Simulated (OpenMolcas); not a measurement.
CrBr4 (charge −2): single-point calculation (part 1 of 2)

CrBr4, charge −2, multiplicity 5, computed with NEVPT2/ANO-RCC-VDZ, DKH2 (OpenMolcas 26.06).

The geometry comes from this level: GFN2-xTB.

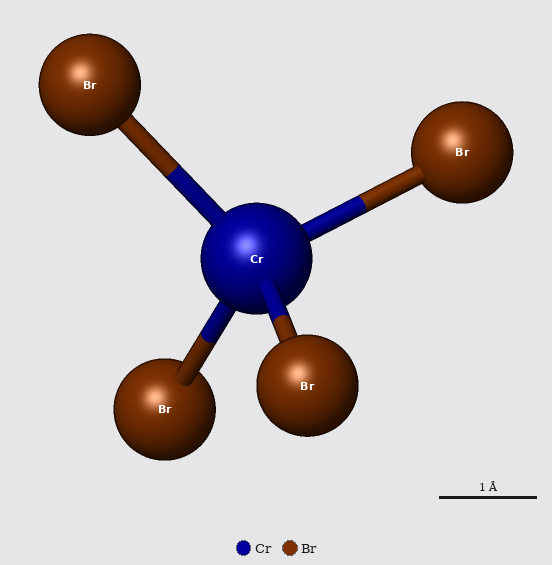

**Figure 1.** The input geometry (ball-and-stick view, seen at a tilt). Sticks mark near contacts.

Input
```
* Br4Cr NEVPT2

&gateway
  coord
  geom.xyz
  basis
  ANO-RCC-VDZ
  group
  NoSym
  ricd

&seward

&rasscf
  fileorb
  $CurrDir/step2.RasOrb
  spin
  5
  nactel
  6 0 0
  inactive
  80
  ras2
  7
  orblisting
  Nothing

&caspt2
  sc-nevpt2
```

File geom.xyz
```
5

Cr    -0.000380     0.000360    -0.005920
Br     0.025610    -0.028120     2.546920
Br     2.409750     0.021100    -0.842780
Br    -1.216080     2.079710    -0.843750
Br    -1.218890    -2.073040    -0.854470
```

Command:
```bash
export MOLCAS_MEM=1860
pymolcas step12.inp > step12.log
```

The program's output
```
--- Start Module: gateway ---

                                              &GATEWAY

                       available to each process: 1.9 GB of memory, 1 thread

++    Symmetry information:
      ---------------------

                    Character Table for C1

                             E
                    a        1  x, y, xy, Rz, z, xz, Ry, yz, Rx, I
--

++    Basis set information:
      ----------------------

      Basis set label: CR.ANO-RCC...5S4P2D.

      Electronic valence basis set:
      ------------------
      Associated Effective Charge  24.000000 au
      Associated Actual Charge     24.000000 au
      Nuclear Model: Point charge

      Shell  nPrim  nBasis  Cartesian Spherical Contaminant
         s      21       5        X
         p      15       4        X
         d      10       2                 X

      Basis set label: BR.ANO-RCC...5S4P1D.

      Electronic valence basis set:
      ------------------
      Associated Effective Charge  35.000000 au
      Associated Actual Charge     35.000000 au
      Nuclear Model: Point charge

      Shell  nPrim  nBasis  Cartesian Spherical Contaminant
         s      20       5        X
         p      17       4        X
         d      11       1                 X
--

++    Molecular structure info:
      -------------------------

                    ************************************************
                    **** Cartesian Coordinates / bohr, angstrom ****
                    ************************************************

     Center  Label                x              y              z                     x              y              z
        1      CR1             -0.000718       0.000680      -0.011187             -0.000380       0.000360      -0.005920
        2      BR2              0.048396      -0.053139       4.812981              0.025610      -0.028120       2.546920
        3      BR3              4.553768       0.039873      -1.592623              2.409750       0.021100      -0.842780
        4      BR4             -2.298058       3.930082      -1.594456             -1.216080       2.079710      -0.843750
        5      BR5             -2.303368      -3.917478      -1.614714             -1.218890      -2.073040      -0.854470

                    ***************************************
                    *    InterNuclear Distances / bohr    *
                    ***************************************

               1 CR1           2 BR2           3 BR3           4 BR4           5 BR5
    1 CR1      0.000000
    2 BR2      4.824719        0.000000
    3 BR3      4.821391        7.831909        0.000000
    4 BR4      4.819203        7.901086        7.879165        0.000000
    5 BR5      4.819280        7.859973        7.917160        7.847588        0.000000

                    *******************************************
                    *    InterNuclear Distances / angstrom    *
                    *******************************************

               1 CR1           2 BR2           3 BR3           4 BR4           5 BR5
    1 CR1      0.000000
    2 BR2      2.553131        0.000000
    3 BR3      2.551370        4.144468        0.000000
    4 BR4      2.550212        4.181075        4.169475        0.000000
    5 BR5      2.550253        4.159319        4.189581        4.152765        0.000000
--

            Nuclear Potential Energy           1630.53535521 au

--- Stop Module: gateway /rc=_RC_ALL_IS_WELL_ ---
--- Module gateway spent 3 seconds ---

--- Start Module: seward ---

                                              &SEWARD

                       available to each process: 1.9 GB of memory, 1 thread

               SEWARD will generate:
                  Multipole Moment integrals up to order  2
                  Kinetic Energy integrals
                  Nuclear Attraction integrals (point charge)
                  One-Electron Hamiltonian integrals
                  Velocity integrals
                  Relativistic Douglas-Kroll-Hess integrals:
                    - Parametrization         : EXP
                    - DKH order of Hamiltonian: 2
                    - DKH order of Properties : 0
                         - multipole moment operators
                         - electric potential operators
                         - contact operators
                  Orbital angular momentum around (  0.0001  -0.0000   0.0008 )
                  Velocity quadrupole around (  0.0001  -0.0000   0.0008 )
                  Atomic mean-field integrals
                  RI decomposed two-electron repulsion integrals stored Cholesky style
                   - acCD auxiliary basis
                   - CD Threshold:   1.00E-04

                   Integrals are discarded if absolute value <: 1.00E-14
                   Integral cutoff threshold is set to       <: 1.00E-16

            Nuclear Potential Energy           1630.53535521 au

      Basis set specifications :
      Symmetry species         a
      Basis functions          115

--- Stop Module: seward /rc=_RC_ALL_IS_WELL_ ---
--- Module seward spent 7 seconds ---

--- Start Module: rasscf ---

                                              &RASSCF

                       available to each process: 1.9 GB of memory, 1 thread

      Header of the ONEINT file:
      --------------------------

      OrdInt status: non-squared

      Cartesian coordinates in angstrom:
      -----------------------------------------------------
      No.  Label        X            Y            Z
      -----------------------------------------------------
       1   CR1       -0.00038000   0.00036000  -0.00592000
       2   BR2        0.02561000  -0.02812000   2.54692000
       3   BR3        2.40975000   0.02110000  -0.84278000
       4   BR4       -1.21608000   2.07971000  -0.84375000
       5   BR5       -1.21889000  -2.07304000  -0.85447000
      -----------------------------------------------------
      Nuclear repulsion energy = 1630.53535521

++    Wave function specifications:
      -----------------------------

      Number of closed shell electrons         160
      Number of electrons in active shells       6
      Max number of holes in RAS1 space          0
      Max nr of electrons in RAS3 space          0
      Number of inactive orbitals               80
      Number of active orbitals                  7
      Number of secondary orbitals              28
      Spin quantum number                      2.0
      State symmetry                             1
--

++    Orbital specifications:
      -----------------------

      Symmetry species                           1
                                                 a
      Frozen orbitals                            0
      Inactive orbitals                         80
      Active orbitals                            7
      RAS1 orbitals                              0
      RAS2 orbitals                              7
      RAS3 orbitals                              0
      Secondary orbitals                        28
      Deleted orbitals                           0
      Number of basis functions                115
--

++    CI expansion specifications:
      ----------------------------

      Number of CSFs                           140
      Number of determinants                   147
      Number of root(s) required                 1
      Root chosen for geometry opt.              1
      CI root used                               1

      highest root included in the CI            1
      max. size of the explicit Hamiltonian    140
--

++    Optimization specifications:
      ----------------------------

      RASSCF algorithm: LK RI/DF
      Maximum number of macro iterations       200
      Maximum number of SX iterations          100
      Threshold for RASSCF energy            1.000E-08
      Threshold for max MO rotation          1.000E-01
      Threshold for max BLB element          1.000E-04
      Level shift parameter                  5.000E-01
      Make Quasi-Newton update
--

      The MO-coefficients are taken from the file:
      step2.RasOrb
      Title: RASSCF average (pseudo-natural) orbitals

      Total molecular charge   -2.00

      ************************************************************************************************************************
      *                                            Wave function control section                                             *
      ************************************************************************************************************************

                                         RASSCF iterations: Energy and convergence statistics
                                         ----------------------------------------------------

          iter iter root      energy       change     param      element    value   shift minimum  type update hh:mm:ss
 Nr of preliminary CI iterations:   1
      Total energies have been shifted. Add               -11000.00 au
        1   1   19    1  -467.22488719    0.00E+00   2.09E-02   42  84 1  3.84E-02*  0.24   0.00    SX    NO    0:00:01
        2   1   19    1  -467.22641455   -1.53E-03*  1.16E-02   42  84 1  7.79E-03*  0.24   0.00    SX    NO    0:00:00
        3   1   19    1  -467.22662840   -2.14E-04*  8.22E-03   42  86 1 -2.62E-03*  0.24   0.00    SX    NO    0:00:00
        4   1   19    1  -467.22669740   -6.90E-05*  6.24E-03   76  84 1  1.81E-03*  0.24   0.00    SX    NO    0:00:00
        5   1   19    1  -467.22672932   -3.19E-05*  1.83E-02   76  84 1  1.31E-03*  0.24   1.77    QN   YES    0:00:00
        6   1   19    1  -467.22677970   -5.04E-05* -5.03E-03   42 107 1  1.31E-03*  0.23   1.01    QN   YES    0:00:00
        7   1   19    1  -467.22679645   -1.68E-05*  3.11E-02   75  84 1  1.05E-03*  0.23   2.50    QN   YES    0:00:00
        8   1   19    1  -467.22685155   -5.51E-05*  6.75E-03   76  84 1 -1.71E-03*  0.23   0.95    QN   YES    0:00:00
        9   1   19    1  -467.22688290   -3.14E-05*  9.38E-03   42 107 1 -1.11E-03*  0.23   2.50    LS   YES    0:00:00
       10   1   19    1  -467.22689291   -1.00E-05*  1.42E-02   42  86 1 -2.09E-03*  0.22   0.77    QN   YES    0:00:00
       11   1   19    1  -467.22692532   -3.24E-05*  3.27E-02   75  84 1 -1.40E-03*  0.22   2.01    QN   YES    0:00:00
       12   1   19    1  -467.22697863   -5.33E-05*  2.09E-02   42  86 1  1.97E-03*  0.22   1.32    QN   YES    0:00:00
       13   1   19    1  -467.22700785   -2.92E-05*  3.02E-02   42  86 1  2.21E-03*  0.22   2.14    QN   YES    0:00:00
       14   1   19    1  -467.22704341   -3.56E-05*  2.81E-02   42  86 1  1.22E-03*  0.22   1.72    QN   YES    0:00:00
       15   1   20    1  -467.22707339   -3.00E-05*  3.11E-02   42 107 1  9.84E-04*  0.22   2.34    LS   YES    0:00:00
       16   1   20    1  -467.22708737   -1.40E-05*  1.25E-02   42  86 1 -1.47E-03*  0.22   1.23    QN   YES    0:00:00
       17   1   20    1  -467.22711195   -2.46E-05*  4.75E-02   42  86 1 -1.57E-03*  0.22   2.50    QN   YES    0:00:00
       18   1   20    1  -467.22718245   -7.05E-05*  2.02E-02   64 114 1 -1.12E-03*  0.22   1.49    LS   YES    0:00:00
       19   1   19    1  -467.22719163   -9.18E-06* -1.07E-02   64 114 1 -1.18E-03*  0.22   1.20    QN   YES    0:00:00
       20   1   20    1  -467.22719902   -7.39E-06* -9.69E-03   42 107 1 -8.93E-04*  0.22   1.78    QN   YES    0:00:00
       21   1   19    1  -467.22720376   -4.74E-06*  3.15E-03   64 114 1  4.37E-04*  0.22   1.22    QN   YES    0:00:00
       22   1   19    1  -467.22720575   -1.99E-06* -5.94E-03   64 114 1  3.46E-04*  0.22   2.15    QN   YES    0:00:00
       23   1   19    1  -467.22720916   -3.41E-06* -6.80E-03   42 107 1  5.09E-04*  0.22   1.96    QN   YES    0:00:00
       24   1   19    1  -467.22721406   -4.90E-06* -1.07E-02   42 107 1  8.32E-04*  0.22   1.91    QN   YES    0:00:00
       25   1   19    1  -467.22722066   -6.60E-06* -1.29E-02   42 107 1  9.46E-04*  0.22   1.80    QN   YES    0:00:00
       26   1   19    1  -467.22722757   -6.91E-06* -1.04E-02   63 113 1 -8.05E-04*  0.22   1.76    QN   YES    0:00:00
       27   1   18    1  -467.22723278   -5.21E-06* -7.57E-03   64 114 1 -4.02E-04*  0.22   1.77    LS   YES    0:00:00
       28   1   18    1  -467.22723365   -8.72E-07*  3.17E-03   81 111 1 -3.11E-04*  0.22   0.86    QN   YES    0:00:00
       29   1   18    1  -467.22723543   -1.78E-06*  3.76E-03   42 107 1 -2.26E-04*  0.22   2.22    LS   YES    0:00:00
       30   1   18    1  -467.22723620   -7.70E-07* -2.07E-03   42 107 1 -2.94E-04*  0.22   1.04    QN   YES    0:00:00
       31   1   18    1  -467.22723729   -1.09E-06* -5.74E-03   42 107 1 -2.72E-04*  0.22   2.50    QN   YES    0:00:00
       32   1   18    1  -467.22723898   -1.69E-06* -3.61E-03   86 115 1 -1.69E-04*  0.22   1.44    QN   YES    0:00:00
       33   1   18    1  -467.22723993   -9.48E-07* -4.83E-03   86 115 1 -1.76E-04*  0.22   2.39    LS   YES    0:00:00
       34   1   18    1  -467.22724038   -4.51E-07*  1.46E-03   42 107 1  2.90E-04*  0.22   0.96    QN   YES    0:00:00
       35   1   17    1  -467.22724123   -8.52E-07*  4.88E-03   42 107 1  2.83E-04*  0.22   2.25    QN   YES    0:00:00
       36   1   17    1  -467.22724269   -1.46E-06*  1.74E-03   42 107 1  2.29E-04*  0.22   1.30    QN   YES    0:00:00
       37   1   17    1  -467.22724325   -5.66E-07*  2.56E-03   86 115 1  1.73E-04*  0.22   2.50    LS   YES    0:00:00
       38   1   18    1  -467.22724362   -3.69E-07* -2.00E-03   64 114 1  2.17E-04*  0.22   1.18    QN   YES    0:00:00
       39   1   17    1  -467.22724441   -7.88E-07* -8.13E-03   63 113 1  2.15E-04*  0.22   2.50    QN   YES    0:00:00
       40   1   18    1  -467.22724650   -2.09E-06* -4.59E-03   42 107 1 -3.95E-04*  0.22   1.36    QN   YES    0:00:00
       41   1   18    1  -467.22724737   -8.70E-07* -6.52E-03   42 107 1 -4.74E-04*  0.22   2.26    QN   YES    0:00:00
       42   1   17    1  -467.22724848   -1.11E-06* -2.38E-03   42 107 1 -2.88E-04*  0.22   1.41    QN   YES    0:00:00
       43   1   15    1  -467.22724892   -4.38E-07* -9.21E-04   42 107 1 -1.19E-04*  0.22   1.60    QN   YES    0:00:00
       44   1   15    1  -467.22724918   -2.60E-07*  1.47E-03   86 111 1  8.59E-05   0.22   1.62    QN   YES    0:00:00
       45   1   16    1  -467.22724943   -2.56E-07*  2.19E-03   42 107 1  2.13E-04*  0.23   2.50    LS   YES    0:00:00
       46   1   17    1  -467.22724959   -1.63E-07*  1.04E-03   42 107 1  4.33E-04*  0.23   0.99    QN   YES    0:00:00
       47   1   17    1  -467.22725000   -4.00E-07*  1.22E-02   42 107 1  3.84E-04*  0.23   2.50    QN   YES    0:00:00
       48   1   17    1  -467.22725230   -2.30E-06* -5.64E-03   64 114 1 -4.23E-04*  0.23   1.19    QN   YES    0:00:00
       49   1   17    1  -467.22725265   -3.48E-07* -8.07E-03   65 115 1 -1.92E-04*  0.23   2.50    LS   YES    0:00:00
       50   1   18    1  -467.22725198    6.63E-07* -5.08E-03   64 114 1  6.56E-04*  0.23   0.07    LS   YES    0:00:00
       51   1   18    1  -467.22725257   -5.86E-07*  5.34E-03   64 114 1  6.56E-04*  0.23   1.59    QN   YES    0:00:00
       52   1   17    1  -467.22725270   -1.31E-07*  2.58E-03   64 114 1 -2.48E-04*  0.23   0.51    LS   YES    0:00:00
       53   1   17    1  -467.22725289   -1.92E-07*  2.77E-03   86 115 1 -1.16E-04*  0.23   1.01    QN   YES    0:00:00
       54   1   17    1  -467.22725322   -3.28E-07*  4.05E-03   86 115 1 -8.42E-05   0.23   2.50    LS   YES    0:00:00
       55   1   17    1  -467.22725329   -6.71E-08*  1.76E-03   86 109 1 -1.08E-04*  0.23   0.63    QN   YES    0:00:00
       56   1   17    1  -467.22725350   -2.16E-07*  2.14E-03   64 114 1  6.45E-05   0.23   1.60    QN   YES    0:00:00
       57   1   17    1  -467.22725378   -2.72E-07*  5.12E-03   64 114 1 -1.34E-04*  0.23   1.58    QN   YES    0:00:00
       58   1   17    1  -467.22725425   -4.77E-07*  8.41E-03   64 114 1 -1.97E-04*  0.23   1.79    QN   YES    0:00:00
       59   1   18    1  -467.22725517   -9.21E-07*  1.17E-02   64 114 1 -2.20E-04*  0.23   2.18    QN   YES    0:00:00
       60   1   16    1  -467.22725654   -1.37E-06* -7.30E-03   64 114 1 -2.41E-04*  0.23   1.63    QN   YES    0:00:00
       61   1   17    1  -467.22725744   -9.06E-07* -2.08E-03   85 108 1  1.03E-04*  0.23   1.57    QN   YES    0:00:00
       62   1   16    1  -467.22725779   -3.41E-07*  7.90E-04   83 107 1  5.16E-05   0.23   1.34    QN   YES    0:00:00
       63   1   16    1  -467.22725789   -1.01E-07* -1.07E-03   64 114 1  4.63E-05   0.23   1.53    QN   YES    0:00:00
       64   1   16    1  -467.22725797   -8.13E-08*  1.12E-03   83 111 1  6.22E-05   0.23   1.51    QN   YES    0:00:00
       65   1   16    1  -467.22725808   -1.12E-07*  4.16E-03   81  91 1  5.40E-05   0.23   2.11    QN   YES    0:00:00
       66   1   16    1  -467.22725840   -3.16E-07*  6.07E-03   86 107 1 -1.01E-04*  0.23   2.50    LS   YES    0:00:00
       67   1   15    1  -467.22725848   -8.51E-08* -1.85E-03   86 107 1 -1.96E-04*  0.23   0.68    QN   YES    0:00:00
       68   1   16    1  -467.22725891   -4.31E-07*  1.58E-02   64 114 1 -2.27E-04*  0.23   2.50    QN   YES    0:00:00
```

Time and hardware: the OpenMolcas run behind this (5 atoms in its input) took 83 s of wall time on one thread of Arm Neoverse V1. The host was shared with other jobs.
